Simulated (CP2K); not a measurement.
**Si2NH6 (SMILES [SiH2]N[SiH3]) at UPBE/DZVP-MOLOPT-SR-GTH (core potential)**

What is the vertical doublet–quartet gap of Si2NH6 at UPBE/DZVP-MOLOPT-SR-GTH (core potential)? 

The calculation is run with CP2K 2026.2.

1 further run of the same task is left out (set aside as unsound or not needed).

## Step 1: The structure to begin with

Si2NH6 has 9 atoms, charge 0, and is taken as a doublet. As SMILES, `[SiH2]N[SiH3]`. Geometry: relaxed at PBE0-D4/def2-TZVP. This is one conformer, not always the lowest.

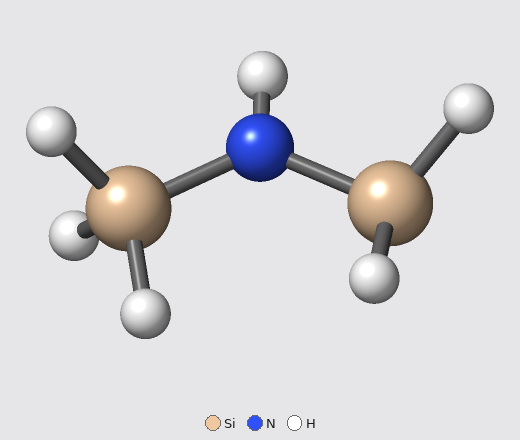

The structure, seen from a chosen angle (silicon light orange, nitrogen blue, hydrogen white).

## Step 2: The energy at UPBE/DZVP-MOLOPT-SR-GTH (core potential)

The input, molecule.inp:

```
&GLOBAL
 PROJECT_NAME molecule
 RUN_TYPE ENERGY
 PRINT_LEVEL MEDIUM
&END GLOBAL

&FORCE_EVAL
 METHOD QUICKSTEP
 &DFT
  BASIS_SET_FILE_NAME BASIS_MOLOPT
  POTENTIAL_FILE_NAME GTH_POTENTIALS
  MULTIPLICITY 2
  SPIN_POLARIZED T
  &QS
   METHOD GPW
   EPS_DEFAULT 1.0E-10
  &END QS
  &MGRID
   CUTOFF 400
   REL_CUTOFF 50
   NGRIDS 4
  &END MGRID
  &POISSON
   PERIODIC NONE
   POISSON_SOLVER MULTIPOLE
  &END POISSON
  &SCF
   SCF_GUESS ATOMIC
   EPS_SCF 1.0E-05
   MAX_SCF 40
   &OT
    MINIMIZER DIIS
    PRECONDITIONER FULL_ALL
   &END OT
   &OUTER_SCF
    EPS_SCF 1.0E-05
    MAX_SCF 2
   &END OUTER_SCF
  &END SCF
  &XC
   &XC_FUNCTIONAL PBE
   &END XC_FUNCTIONAL
  &END XC
  &PRINT
   &MOMENTS
    PERIODIC F
    REFERENCE COM
    MAX_MOMENT 1
   &END MOMENTS
   &MO_CUBES
    NLUMO 2
    NHOMO -1
    WRITE_CUBE F
   &END MO_CUBES
   &HIRSHFELD OFF
   &END HIRSHFELD
  &END PRINT
 &END DFT
 &SUBSYS
  &CELL
   ABC 10.6 10.8 11.4
   PERIODIC NONE
  &END CELL
  &COORD
   Si    -1.200900     0.925300    -0.948400
   N      0.196900     0.625800     0.025200
   Si     0.611700    -0.820500     0.880200
   H     -1.616500    -0.372000    -1.554500
   H     -0.842900     1.913400    -2.010900
   H      0.764100     1.439300     0.222200
   H      1.982600    -1.276500     0.525400
   H     -0.378200    -1.853400     0.488500
   H      0.571600    -0.627700     2.355400
  &END COORD
  &TOPOLOGY
   &CENTER_COORDINATES
   &END CENTER_COORDINATES
  &END TOPOLOGY
  &KIND Si
   BASIS_SET DZVP-MOLOPT-SR-GTH-q4
   POTENTIAL GTH-PBE-q4
  &END KIND
  &KIND N
   BASIS_SET DZVP-MOLOPT-SR-GTH-q5
   POTENTIAL GTH-PBE-q5
  &END KIND
  &KIND H
   BASIS_SET DZVP-MOLOPT-SR-GTH-q1
   POTENTIAL GTH-PBE-q1
  &END KIND
 &END SUBSYS
&END FORCE_EVAL
```

Started as:

```
OMP_NUM_THREADS=1 cp2k.psmp molecule.inp > molecule.out
```

What it wrote:

```text
CP2K| version string:                                       CP2K version 2026.2
[...]
 GLOBAL| Method name                                                        CP2K
[...]
 GLOBAL| Run type                                                         ENERGY
[...]
 DFT| Spin unrestricted (spin-polarized) Kohn-Sham calculation               UKS
 DFT| Multiplicity                                                             2
[...]
 DFT| Charge                                                                   0
[...]
 FUNCTIONAL| PBE:
 QS| Method:                                                                 GPW
[...]
 QS| Density cutoff [a.u.]:                                                200.0
[...]
 QS| Relative density cutoff [a.u.]:                                        25.0
[...]
                             - Atoms:                                          9
[...]
                             - Spherical basis functions:                     69
[...]
 Number of electrons:                                                         10
[...]
     1 OT DIIS     0.15E+00    3.0     0.11362288       -19.4790033553 -1.95E+01
[...]
    19 OT DIIS     0.15E+00    3.3     0.00000992       -21.3027457634 -9.74E-08
  *** SCF run converged in    19 steps ***
[...]
  Overlap energy of the core charge distribution:               0.00000014430492
  Self energy of the core charge distribution:                -53.82944744924379
  Core Hamiltonian energy:                                     14.79694842589439
  Hartree energy:                                              24.79896988341978
  Exchange-correlation energy:                                 -7.06921676774749
  Total energy:                                               -21.30274576337219
[...]
                     Mulliken Population Analysis
 #  Atom  Element  Kind  Atomic population (alpha,beta) Net charge  Spin moment
       1     Si       1         2.426713     1.606184    -0.032897     0.820529
       2     N        2         2.712234     2.613400    -0.325634     0.098834
       3     Si       1         2.024614     2.021301    -0.045915     0.003314
       4     H        3         0.488948     0.454836     0.056216     0.034112
       5     H        3         0.492579     0.450873     0.056549     0.041706
       6     H        3         0.435167     0.439011     0.125822    -0.003844
       7     H        3         0.474116     0.469504     0.056379     0.004612
       8     H        3         0.472879     0.472973     0.054148    -0.000094
       9     H        3         0.472750     0.471919     0.055331     0.000831
 # Total charge and spin       10.000000     9.000000    -0.000000     1.000000
[...]
  Dipole moment [Debye]
    X=  0.7506135E+00 Y=  0.4996569E+00 Z=  0.4813541E+00  Total=      1.0221445
[...]
 HOMO - LUMO gap [eV] :    4.209779
 ENERGY| Total FORCE_EVAL ( QS ) energy [hartree]            -21.302745763372187
[...]
```

Run time: 67 s. Hardware: 1 thread of Arm Neoverse V1, shared host; peak memory 1.2 GiB.

## Step 3: The quartet at the same level

The input, molecule.xyz:

```xyz
9

Si    -1.200900     0.925300    -0.948400
N      0.196900     0.625800     0.025200
Si     0.611700    -0.820500     0.880200
H     -1.616500    -0.372000    -1.554500
H     -0.842900     1.913400    -2.010900
H      0.764100     1.439300     0.222200
H      1.982600    -1.276500     0.525400
H     -0.378200    -1.853400     0.488500
H      0.571600    -0.627700     2.355400
```

The input, run.inp:

```
&GLOBAL
 PROJECT run
 RUN_TYPE ENERGY
 PRINT_LEVEL MEDIUM
&END

&FORCE_EVAL
 METHOD QUICKSTEP
 &DFT
  BASIS_SET_FILE_NAME BASIS_MOLOPT
  POTENTIAL_FILE_NAME GTH_POTENTIALS
  CHARGE 0
  MULTIPLICITY 4
  UNRESTRICTED_KOHN_SHAM T
  ! Quickstep
  &QS
   METHOD GPW
   EPS_DEFAULT 1.0E-10
  &END
  &MGRID
   CUTOFF 400
   REL_CUTOFF 50
   NGRIDS 4
  &END
  ! cluster boundary conditions
  &POISSON
   PERIODIC NONE
   POISSON_SOLVER MULTIPOLE
  &END
  &SCF
   SCF_GUESS ATOMIC
   EPS_SCF 1.0E-05
   MAX_SCF 40
   &OT ON
    MINIMIZER DIIS
    PRECONDITIONER FULL_ALL
   &END
   &OUTER_SCF
    EPS_SCF 1.0E-05
    MAX_SCF 2
   &END
  &END
  ! exchange and correlation
  &XC
   &XC_FUNCTIONAL PBE
   &END
  &END
  ! extra output
  &PRINT
   &MOMENTS
    PERIODIC F
    REFERENCE COM
    MAX_MOMENT 1
   &END
   &MO_CUBES
    NLUMO 2
    NHOMO -1
    WRITE_CUBE F
   &END
   &HIRSHFELD OFF
   &END
  &END
 &END
 &SUBSYS
  ! vacuum box
  &CELL
   ABC [angstrom] 10.6 10.8 11.4
   PERIODIC NONE
  &END
  &TOPOLOGY
   COORD_FILE_NAME molecule.xyz
   COORD_FILE_FORMAT XYZ
   &CENTER_COORDINATES
   &END
  &END
  &KIND Si
   BASIS_SET DZVP-MOLOPT-SR-GTH-q4
   POTENTIAL GTH-PBE-q4
  &END
  &KIND N
   BASIS_SET DZVP-MOLOPT-SR-GTH-q5
   POTENTIAL GTH-PBE-q5
  &END
  &KIND H
   BASIS_SET DZVP-MOLOPT-SR-GTH-q1
   POTENTIAL GTH-PBE-q1
  &END
 &END
&END
```

Started as:

```
OMP_NUM_THREADS=1 cp2k.psmp -i run.inp > run.out 2>&1
```

What it wrote, shortened:

```text
CP2K| version string:                                       CP2K version 2026.2
[...]
 GLOBAL| Method name                                                        CP2K
[...]
 GLOBAL| Run type                                                         ENERGY
[...]
 DFT| Spin unrestricted (spin-polarized) Kohn-Sham calculation               UKS
 DFT| Multiplicity                                                             4
[...]
 DFT| Charge                                                                   0
[...]
 FUNCTIONAL| PBE:
 QS| Method:                                                                 GPW
[...]
 QS| Density cutoff [a.u.]:                                                200.0
[...]
 QS| Relative density cutoff [a.u.]:                                        25.0
[...]
                             - Atoms:                                          9
[...]
                             - Spherical basis functions:                     69
[...]
 Number of electrons:                                                         11
[...]
     1 OT DIIS     0.15E+00    3.0     0.10713160       -19.4311635429 -1.94E+01
[...]
    30 OT DIIS     0.15E+00    3.4     0.00000801       -21.0825224957 -8.50E-08
  *** SCF run converged in    30 steps ***
[...]
  Overlap energy of the core charge distribution:               0.00000014430492
  Self energy of the core charge distribution:                -53.82944744924379
  Core Hamiltonian energy:                                     14.87917691766589
  Hartree energy:                                              24.87878066043205
  Exchange-correlation energy:                                 -7.01103276890409
  Total energy:                                               -21.08252249574503
[...]
                     Mulliken Population Analysis
 #  Atom  Element  Kind  Atomic population (alpha,beta) Net charge  Spin moment
       1     Si       1         2.790186     1.432718    -0.222904     1.357468
       2     N        2         2.832248     2.163618     0.004134     0.668630
       3     Si       1         2.446642     1.821598    -0.268240     0.625044
       4     H        3         0.485655     0.453376     0.060969     0.032279
[...]
  Dipole moment [Debye]
    X=  0.1526119E+01 Y=  0.1151559E+01 Z=  0.8964451E+00  Total=      2.1115727
[...]
 HOMO - LUMO gap [eV] :    0.796918
 ENERGY| Total FORCE_EVAL ( QS ) energy [hartree]            -21.082522495745032
[...]
```

Run time: 1.7 min. Hardware: 1 thread of Arm Neoverse V1, shared host; peak memory 1.2 GiB.

## Step 4: What came out

Level: UPBE/DZVP-MOLOPT-SR-GTH (core potential).

```
                                        quantity         value
                           doublet: total energy  -21.30275 Eh
                          doublet: dipole moment        1.02 D
     doublet: HOMO energy (highest over α and β)      -4.32 eV
      doublet: LUMO energy (lowest over α and β)      -2.51 eV
                                   doublet: ⟨S²⟩         0.752
                           quartet: total energy  -21.08252 Eh
                          quartet: dipole moment        2.11 D
     quartet: HOMO energy (highest over α and β)      -1.40 eV
                                   quartet: ⟨S²⟩         3.757
vertical energy of the quartet above the doublet      5.993 eV
```

In words: At this shape the quartet lies 5.99 eV (138 kcal/mol) above the doublet.
